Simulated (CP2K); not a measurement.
# One shape, several levels: singlet [BH2]+

Aim: a comparison of 3 runs (BLYP-D3(BJ)/DZVP-MOLOPT-SR-GTH, PBE/DZVP-MOLOPT-SR-GTH, PBE/TZV2P-MOLOPT-PBE-GTH) of singlet [BH2]+. 

Program for the calculation: CP2K 2026.2.

### Step 1. The structure to begin with

[BH2]+ has 3 atoms, charge +1, and is taken as a singlet. As SMILES of the parent species, `[BH2]`. Geometry: relaxed at PBE0-D4/def2-TZVP. That shape belongs to the parent species and isn't relaxed for this state.

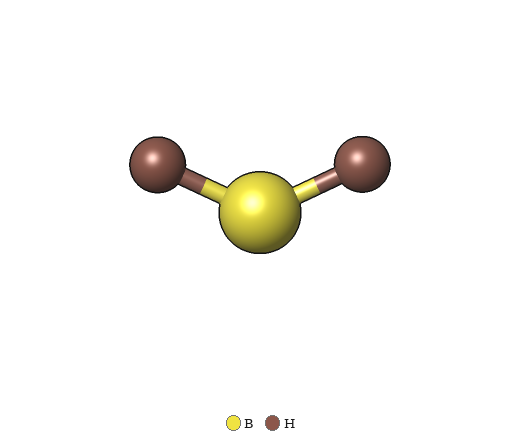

The structure, seen from a chosen angle (boron yellow, hydrogen brown).

### Step 2. A single-point energy at BLYP-D3(BJ)/DZVP-MOLOPT-SR-GTH (core potential) (run 1)

File mol.inp:

```
&GLOBAL
  PROJECT mol
  RUN_TYPE ENERGY
  PRINT_LEVEL MEDIUM
&END GLOBAL
&FORCE_EVAL
  METHOD Quickstep
  &DFT
    BASIS_SET_FILE_NAME BASIS_MOLOPT
    POTENTIAL_FILE_NAME GTH_POTENTIALS
    CHARGE 1
    MULTIPLICITY 1
    &QS
      METHOD GPW
      EPS_DEFAULT 1.0E-10
    &END QS
    &MGRID
      CUTOFF 400
      REL_CUTOFF 50
      NGRIDS 4
    &END MGRID
    &POISSON
      PERIODIC NONE
      POISSON_SOLVER WAVELET
    &END POISSON
    &SCF
      SCF_GUESS ATOMIC
      EPS_SCF 1.0E-06
      MAX_SCF 80
      ADDED_MOS 5
      &DIAGONALIZATION
        ALGORITHM STANDARD
      &END DIAGONALIZATION
      &MIXING
        METHOD BROYDEN_MIXING
        ALPHA 0.3
        NBUFFER 4
      &END MIXING
    &END SCF
    &XC
      &XC_FUNCTIONAL BLYP
      &END XC_FUNCTIONAL
      &VDW_POTENTIAL
        POTENTIAL_TYPE PAIR_POTENTIAL
        &PAIR_POTENTIAL
          TYPE DFTD3(BJ)
          PARAMETER_FILE_NAME dftd3.dat
          REFERENCE_FUNCTIONAL BLYP
          R_CUTOFF 15
        &END PAIR_POTENTIAL
      &END VDW_POTENTIAL
    &END XC
    &PRINT
      &MOMENTS
        PERIODIC F
        REFERENCE COM
        MAX_MOMENT 1
      &END MOMENTS
      &MO ON
        ENERGIES T
        OCCUPATION_NUMBERS T
        NDIGITS 6
        &EACH
          QS_SCF 0
        &END EACH
        ADD_LAST NUMERIC
      &END MO
      &HIRSHFELD OFF
      &END HIRSHFELD
    &END PRINT
  &END DFT
  &SUBSYS
    &CELL
      ABC [angstrom] 11.9 11.9 11.9
      PERIODIC NONE
    &END CELL
    &COORD
      UNIT bohr
      B      0.5009097    -0.3168315     0.2451542
      H      0.5519323     1.9179208     0.5118323
      H     -1.0528609    -1.6010894    -0.7570054
    &END COORD
    &TOPOLOGY
      &CENTER_COORDINATES
      &END CENTER_COORDINATES
    &END TOPOLOGY
    &KIND B
      BASIS_SET DZVP-MOLOPT-SR-GTH-q3
      POTENTIAL GTH-BLYP-q3
    &END KIND
    &KIND H
      BASIS_SET DZVP-MOLOPT-SR-GTH-q1
      POTENTIAL GTH-BLYP-q1
    &END KIND
  &END SUBSYS
&END FORCE_EVAL
```

Launch:

```
$ OMP_NUM_THREADS=1 cp2k.psmp -i mol.inp -o mol.out
```

What it wrote:

```text
CP2K| version string:                                       CP2K version 2026.2
[...]
 GLOBAL| Method name                                                        CP2K
[...]
 GLOBAL| Run type                                                         ENERGY
[...]
 DFT| Spin restricted Kohn-Sham (RKS) calculation                            RKS
 DFT| Multiplicity                                                             1
[...]
 DFT| Charge                                                                   1
[...]
 FUNCTIONAL| BECKE88:
 FUNCTIONAL| LYP:
[...]
 QS| Method:                                                                 GPW
[...]
 QS| Density cutoff [a.u.]:                                                200.0
[...]
 QS| Relative density cutoff [a.u.]:                                        25.0
[...]
                             - Atoms:                                          3
[...]
                             - Spherical basis functions:                     23
[...]
 Number of electrons:                                                          4
[...]
     1 NoMix/Diag. 0.30E+00    8.9     0.98943899        -3.0490771210 -3.05E+00
[...]
    24 Broy./Diag. 0.30E+00    6.8     0.00000084        -3.5369101627  2.98E-07
  *** SCF run converged in    24 steps ***
[...]
  Overlap energy of the core charge distribution:               0.00000420093414
  Self energy of the core charge distribution:                 -8.80779511223847
  Core Hamiltonian energy:                                      2.45365842397203
  Hartree energy:                                               4.19798877349724
  Exchange-correlation energy:                                 -1.37953812736886
  Dispersion energy:                                           -0.00122832144927
  Total energy:                                                -3.53691016265319
[...]
                     Mulliken Population Analysis
 #  Atom  Element  Kind  Atomic population                           Net charge
       1     B        1          2.252557                              0.747443
       2     H        2          0.873743                              0.126257
       3     H        2          0.873700                              0.126300
 # Total charge                              4.000000                  1.000000
[...]
  Dipole moment [Debye]
    X=  0.4329508E+00 Y= -0.2744120E+00 Z=  0.2112764E+00  Total=      0.5544241
 ENERGY| Total FORCE_EVAL ( QS ) energy [hartree]             -3.536910162653188
[...]
```

Run time: 3.2 min. Hardware: 1 thread of Intel Xeon at 2.50GHz (Skylake/Cascade Lake), shared host; peak memory 1.7 GiB.

### Step 3. A single-point energy at PBE/DZVP-MOLOPT-SR-GTH (core potential) (run 2)

File run.inp:

```
&GLOBAL
 PROJECT_NAME run
 RUN_TYPE ENERGY
 PRINT_LEVEL MEDIUM
&END

&FORCE_EVAL
 METHOD QUICKSTEP
 &DFT
  BASIS_SET_FILE_NAME BASIS_MOLOPT
  POTENTIAL_FILE_NAME GTH_POTENTIALS
  CHARGE 1
  &QS
   METHOD GPW
   EPS_DEFAULT 1.0E-10
  &END
  &MGRID
   CUTOFF 400
   REL_CUTOFF 50
   NGRIDS 4
  &END
  &POISSON
   PERIODIC NONE
   POISSON_SOLVER WAVELET
  &END
  &SCF
   SCF_GUESS ATOMIC
   EPS_SCF 1.0E-06
   MAX_SCF 50
   &OT
    MINIMIZER DIIS
    PRECONDITIONER FULL_ALL
   &END
   &OUTER_SCF
    EPS_SCF 1.0E-06
    MAX_SCF 8
   &END
  &END
  &XC
   &XC_FUNCTIONAL PBE
   &END
  &END
  &PRINT
   &MOMENTS
    PERIODIC F
    REFERENCE COM
    MAX_MOMENT 1
   &END
   &MO_CUBES
    NLUMO 3
    NHOMO -1
    WRITE_CUBE F
   &END
   &HIRSHFELD OFF
   &END
  &END
 &END
 &SUBSYS
  &CELL
   ABC 11.9 11.9 11.9
   PERIODIC NONE
  &END
  &COORD
   B      6.347610     5.698510     6.144600
   H      6.374610     6.881090     6.285720
   H      5.525390     5.018910     5.614280
  &END
  &KIND B
   BASIS_SET DZVP-MOLOPT-SR-GTH-q3
   POTENTIAL GTH-PBE-q3
  &END
  &KIND H
   BASIS_SET DZVP-MOLOPT-SR-GTH-q1
   POTENTIAL GTH-PBE-q1
  &END
 &END
&END
```

Launch:

```
$ OMP_NUM_THREADS=1 cp2k.psmp -i run.inp > run.out 2>&1
```

What it wrote:

```text
CP2K| version string:                                       CP2K version 2026.2
[...]
 GLOBAL| Method name                                                        CP2K
[...]
 GLOBAL| Run type                                                         ENERGY
[...]
 DFT| Spin restricted Kohn-Sham (RKS) calculation                            RKS
 DFT| Multiplicity                                                             1
[...]
 DFT| Charge                                                                   1
[...]
 FUNCTIONAL| PBE:
 QS| Method:                                                                 GPW
[...]
 QS| Density cutoff [a.u.]:                                                200.0
[...]
 QS| Relative density cutoff [a.u.]:                                        25.0
[...]
                             - Atoms:                                          3
[...]
                             - Spherical basis functions:                     23
[...]
 Number of electrons:                                                          4
[...]
     1 OT DIIS     0.15E+00    9.6     0.40578188        -2.7575528749 -2.76E+00
[...]
    18 OT DIIS     0.15E+00    4.7     0.00000044        -3.5383031286 -7.71E-12
  *** SCF run converged in    18 steps ***
[...]
  Overlap energy of the core charge distribution:               0.00000331065137
  Self energy of the core charge distribution:                 -8.88038690143380
  Core Hamiltonian energy:                                      2.45291179058046
  Hartree energy:                                               4.27173113121234
  Exchange-correlation energy:                                 -1.38256245963433
  Total energy:                                                -3.53830312862397
[...]
                     Mulliken Population Analysis
 #  Atom  Element  Kind  Atomic population                           Net charge
       1     B        1          2.260492                              0.739508
       2     H        2          0.869754                              0.130246
       3     H        2          0.869754                              0.130246
 # Total charge                              4.000000                  1.000000
[...]
  Dipole moment [Debye]
    X=  0.4258224E+00 Y= -0.2693362E+00 Z=  0.2084107E+00  Total=      0.5452538
[...]
 HOMO - LUMO gap [eV] :    5.223833
 ENERGY| Total FORCE_EVAL ( QS ) energy [hartree]             -3.538303128623975
[...]
```

It took 2 min on 1 thread of Intel Xeon at 2.50GHz (Skylake/Cascade Lake), shared host; peak memory 1.1 GiB.

### Step 4. The energy at PBE/TZV2P-MOLOPT-PBE-GTH (core potential) (run 3)

File run.inp:

```
&FORCE_EVAL
 METHOD QUICKSTEP
 &DFT
  BASIS_SET_FILE_NAME BASIS_MOLOPT_UZH
  POTENTIAL_FILE_NAME POTENTIAL_UZH
  CHARGE 1
  MULTIPLICITY 1
  &QS
   METHOD GPW
   EPS_DEFAULT 1.0E-10
  &END QS
  ! plane-wave cutoff in Ry
  &MGRID
   CUTOFF 400
   REL_CUTOFF 50
   NGRIDS 4
  &END MGRID
  ! isolated system
  &POISSON
   PERIODIC NONE
   POISSON_SOLVER WAVELET
  &END POISSON
  &SCF
   SCF_GUESS ATOMIC
   EPS_SCF 1.0E-06
   MAX_SCF 150
   ADDED_MOS 3
   &DIAGONALIZATION
    ALGORITHM STANDARD
   &END DIAGONALIZATION
   &MIXING
    METHOD BROYDEN_MIXING
    ALPHA 0.3
    NBUFFER 8
   &END MIXING
  &END SCF
  ! functional
  &XC
   &XC_FUNCTIONAL PBE
   &END XC_FUNCTIONAL
  &END XC
  ! extra output
  &PRINT
   &MOMENTS
    PERIODIC F
    REFERENCE COM
    MAX_MOMENT 1
   &END MOMENTS
   &MO ON
    ENERGIES T
    OCCUPATION_NUMBERS T
    NDIGITS 6
    &EACH
     QS_SCF 0
    &END EACH
    ADD_LAST NUMERIC
   &END MO
   &HIRSHFELD OFF
   &END HIRSHFELD
  &END PRINT
 &END DFT
 &SUBSYS
  &CELL
   ABC [angstrom] 11.9 11.9 11.9
   PERIODIC NONE
  &END CELL
  &COORD
   SCALED T
   B    0.53341261   0.47886639   0.51635294
   H    0.53568151   0.57824286   0.52821176
   H    0.46431849   0.42175714   0.47178824
  &END COORD
  &KIND B
   BASIS_SET TZV2P-MOLOPT-PBE-GTH-q3
   POTENTIAL GTH-PBE-q3
  &END KIND
  &KIND H
   BASIS_SET TZV2P-MOLOPT-PBE-GTH-q1
   POTENTIAL GTH-PBE-q1
  &END KIND
 &END SUBSYS
&END FORCE_EVAL

&GLOBAL
 PROJECT_NAME run
 RUN_TYPE ENERGY
 PRINT_LEVEL MEDIUM
&END GLOBAL
```

Launch:

```
$ OMP_NUM_THREADS=1 cp2k.psmp run.inp > run.out
```

What it wrote:

```text
CP2K| version string:                                       CP2K version 2026.2
[...]
 GLOBAL| Method name                                                        CP2K
[...]
 GLOBAL| Run type                                                         ENERGY
[...]
 DFT| Spin restricted Kohn-Sham (RKS) calculation                            RKS
 DFT| Multiplicity                                                             1
[...]
 DFT| Charge                                                                   1
[...]
 FUNCTIONAL| PBE:
 QS| Method:                                                                 GPW
[...]
 QS| Density cutoff [a.u.]:                                                200.0
[...]
 QS| Relative density cutoff [a.u.]:                                        25.0
[...]
                             - Atoms:                                          3
[...]
                             - Spherical basis functions:                     57
[...]
 Number of electrons:                                                          4
[...]
     1 NoMix/Diag. 0.30E+00    6.1     0.58971741        -3.0863308641 -3.09E+00
[...]
    19 Broy./Diag. 0.30E+00    8.7     0.00000091        -3.5420389893 -1.25E-06
  *** SCF run converged in    19 steps ***
[...]
  Overlap energy of the core charge distribution:               0.00000341134667
  Self energy of the core charge distribution:                 -8.86700891189196
  Core Hamiltonian energy:                                      2.47858169979217
  Hartree energy:                                               4.23489368041398
  Exchange-correlation energy:                                 -1.38850886895308
  Total energy:                                                -3.54203898929222
[...]
                     Mulliken Population Analysis
 #  Atom  Element  Kind  Atomic population                           Net charge
       1     B        1          2.343531                              0.656469
       2     H        2          0.828234                              0.171766
       3     H        2          0.828234                              0.171766
 # Total charge                              4.000000                  1.000000
[...]
  Dipole moment [Debye]
    X=  0.4277385E+00 Y= -0.2705421E+00 Z=  0.2093447E+00  Total=      0.5477029
 ENERGY| Total FORCE_EVAL ( QS ) energy [hartree]             -3.542038989292217
[...]
```

It took 2.7 min on 1 thread of Intel Xeon at 2.50GHz (Skylake/Cascade Lake), shared host; peak memory 2.1 GiB.

### Step 5. The series

```csv
run,level,core potential,iteration cap,energy (Eh),HOMO energy (eV),LUMO energy (eV),HOMO–LUMO gap (eV),wall time
1,BLYP-D3(BJ)/DZVP-MOLOPT-SR-GTH (core potential),GTH-BLYP,80,-3.536910,-18.35,-13.47,4.88,3.2 min
2,PBE/DZVP-MOLOPT-SR-GTH (core potential),GTH-PBE,50,-3.538303,-18.35,-13.12,5.22,2 min
3,PBE/TZV2P-MOLOPT-PBE-GTH (core potential),GTH-PBE,150,-3.542039,-18.25,-13.07,5.17,2.7 min
```

### Step 6. Summary of results

| quantity | value |
| --- | --- |
| run 3: total energy | -3.54204 Eh |
| run 3: HOMO energy | -18.25 eV |
| run 3: LUMO energy | -13.07 eV |
| run 3: HOMO–LUMO gap | 5.17 eV |

What this shows: The HOMO–LUMO gap runs from 4.88 eV (BLYP-D3(BJ)/DZVP-MOLOPT-SR-GTH) to 5.22 eV (PBE/DZVP-MOLOPT-SR-GTH). Totals of different functionals can't be ranked against each other. All runs together took 7.8 min, the longest 3.2 min.
